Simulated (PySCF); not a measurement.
NMR shielding calculation of C5H7NSSi

- system: C5H7NSSi, SMILES [SiH3]Sc1ccccn1
- method: GIAO B97-D/def2-SVPD NMR shielding, non-relativistic, gas phase (PySCF 2.14.0)

The geometry comes from this level: GFN2-xTB. It belongs to a series of runs on one base structure; here: B97-D/def2-SVPD; level_shift 0.1. Figures and captions count atoms from 1; the log counts them from 0 in places.

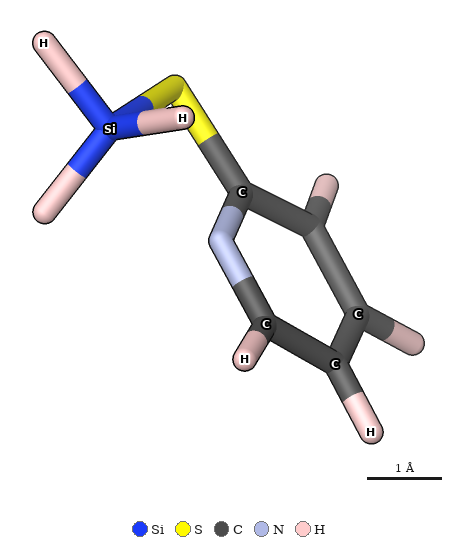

The structure as given in the input (stick view, seen at a tilt).

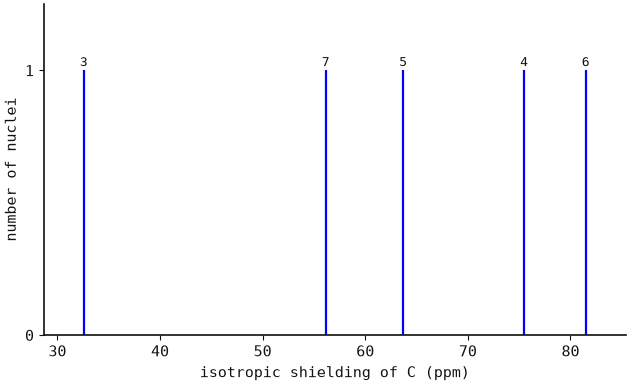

Isotropic shieldings of the carbon nuclei in this fixed geometry, labelled by atom number; shielding grows to the right, so chemical shift grows to the left. The least shielded is C3 (32.6 ppm), the most shielded C6 (81.5 ppm).

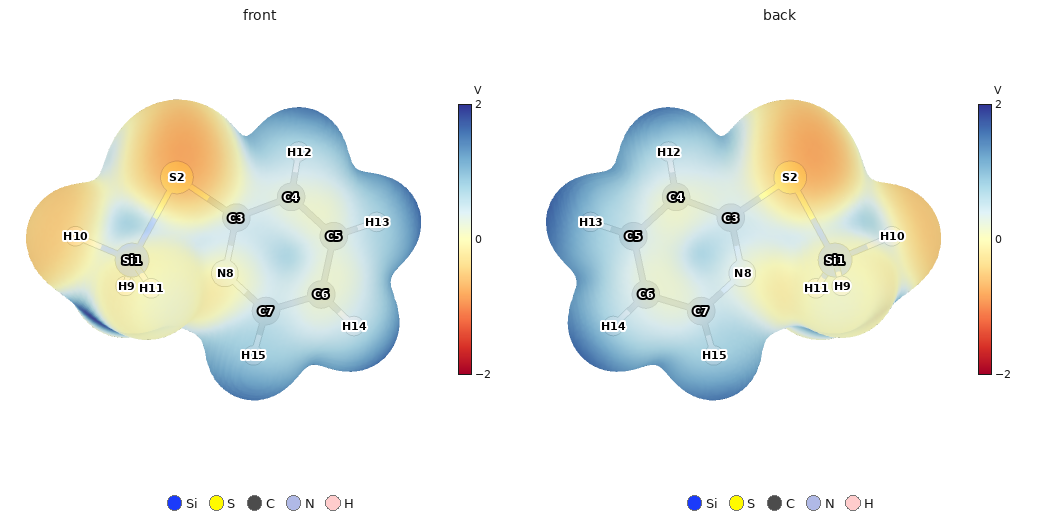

The molecular electrostatic potential painted on the density surface at 0.004 e/bohr³, seen at a tilt and from behind; red is negative and blue positive. Its dipole moment is 3.78 D.

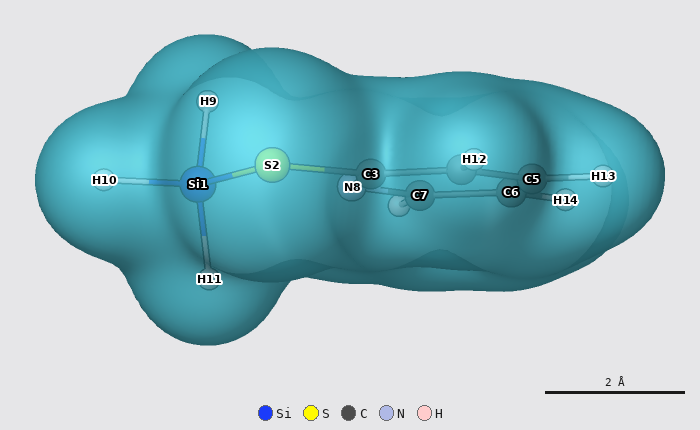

Isosurface of the total electron density at 0.05 e/Å³ (cyan), seen from the side. At this value the surface is in one piece. On the grid the lowest density along these lines, outside the cores, is 2.3 e/Å³ (C–N, 1.32 Å), 2.1 e/Å³ (C–C, 1.38 Å), 1.5 e/Å³ (C–S, 1.71 Å) and 0.55 e/Å³ (Si–S, 2.21 Å).

The input and output of the run follow.

### Input file
```
{"job": {"kind": "nmr", "xc": "B97-D", "basis": "def2-SVPD", "pop": false, "scf": {"level_shift": 0.1}}, "charge": 0, "multiplicity": 1}
Si     2.587670     0.170049     0.371234
S      1.700660    -1.484776    -0.794628
C      0.195896    -0.738373    -0.466102
C     -1.061388    -1.188074    -0.876577
C     -2.162960    -0.449457    -0.506997
C     -1.994668     0.707616     0.255397
C     -0.715125     1.077195     0.615217
N      0.346799     0.369784     0.260812
H      2.498909     1.396596    -0.403038
H      3.992367    -0.264949     0.249057
H      2.257428     0.002659     1.776816
H     -1.140543    -2.088241    -1.463500
H     -3.152882    -0.763510    -0.803097
H     -2.841977     1.300488     0.558712
H     -0.514600     1.960983     1.204780
```

The first line tells a small driver script what to run in PySCF; the rest is the geometry in Å.

Launched with:
```bash
OMP_NUM_THREADS=1 python <driver script> task.json out
```

### What the program printed
```
final grid: 128312 points
cycle   1  E = -936.5728406243  dE =  1.043e+00  |g| = 3.682e-01  |ddm| = 1.169e+01
cycle   2  E = -936.5704543238  dE =  2.386e-03  |g| = 4.255e-01  |ddm| = 2.391e+00
cycle   3  E = -936.6114700387  dE = -4.102e-02  |g| = 6.742e-02  |ddm| = 8.814e-01
cycle   4  E = -936.6127633781  dE = -1.293e-03  |g| = 2.995e-02  |ddm| = 4.142e-01
cycle   5  E = -936.6129931099  dE = -2.297e-04  |g| = 8.372e-03  |ddm| = 1.133e-01
cycle   6  E = -936.6130101557  dE = -1.705e-05  |g| = 3.778e-03  |ddm| = 4.439e-02
cycle   7  E = -936.6130133474  dE = -3.192e-06  |g| = 1.499e-03  |ddm| = 1.091e-02
cycle   8  E = -936.6130138454  dE = -4.980e-07  |g| = 4.397e-04  |ddm| = 3.304e-03
cycle   9  E = -936.6130138974  dE = -5.201e-08  |g| = 1.284e-04  |ddm| = 1.373e-03
cycle  10  E = -936.6130139017  dE = -4.374e-09  |g| = 3.243e-05  |ddm| = 4.076e-04
cycle  11  E = -936.6130139019  dE = -1.864e-10  |g| = 2.409e-05  |ddm| = 1.844e-04
level shift removed, Fock matrix diagonalised once more
converged SCF energy = -936.6130139019

GIAO shielding tensors (ppm)
atom      isotropic    diamagn.    paramagn.     s11        s22        s33       span
  0 Si     490.631     882.776    -392.145    405.230    514.548    552.117    146.887
  1 S      530.881    1057.131    -526.250    392.786    394.493    805.366    412.580
  2 C       32.579     264.833    -232.254    -46.262     -0.154    144.153    190.416
  3 C       75.485     269.919    -194.435    -15.412     70.353    171.513    186.925
  4 C       63.698     324.121    -260.423    -36.369     42.867    184.598    220.967
  5 C       81.488     290.736    -209.248    -13.556     74.767    183.253    196.809
  6 C       56.154     254.678    -198.524    -31.354     48.304    151.510    182.865
  7 N      -26.409     282.933    -309.343   -201.492    -90.319    212.584    414.076
  8 H       26.853      32.074      -5.221     23.300     25.410     31.849      8.549
  9 H       27.040      29.025      -1.985     23.448     24.861     32.809      9.360
 10 H       26.860      32.087      -5.226     23.232     25.511     31.838      8.606
 11 H       24.524      38.551     -14.027     21.003     22.926     29.642      8.639
 12 H       24.536      12.537      11.999     21.931     24.042     27.636      5.706
 13 H       25.195      31.735      -6.541     22.817     24.691     28.076      5.259
 14 H       24.013      37.779     -13.766     20.397     23.666     27.977      7.580
```

### Results in brief

| quantity | value |
| --- | --- |
| outcome | converged |
| total energy | −936.613014 hartree |
| HOMO | −5.63 eV |
| LUMO | −2.16 eV |
| dipole moment | 3.78 D |
| isotropic shielding, Si | 490.6 ppm |
| isotropic shielding, S | 530.9 ppm |
| isotropic shielding, C | 32.6 to 81.5 ppm |
| isotropic shielding, N | −26.4 ppm |
| isotropic shielding, H | 24.0 to 27.0 ppm |
| hardware | 1 CPU thread, shared host |
| wall time | 81 s |
| peak memory | 0.78 GiB |

### Notes

Settings chosen away from the usual ones: B97-D/def2-SVPD; level_shift 0.1.

Hardware: one thread of Arm Neoverse N1. The machine was shared with other jobs.
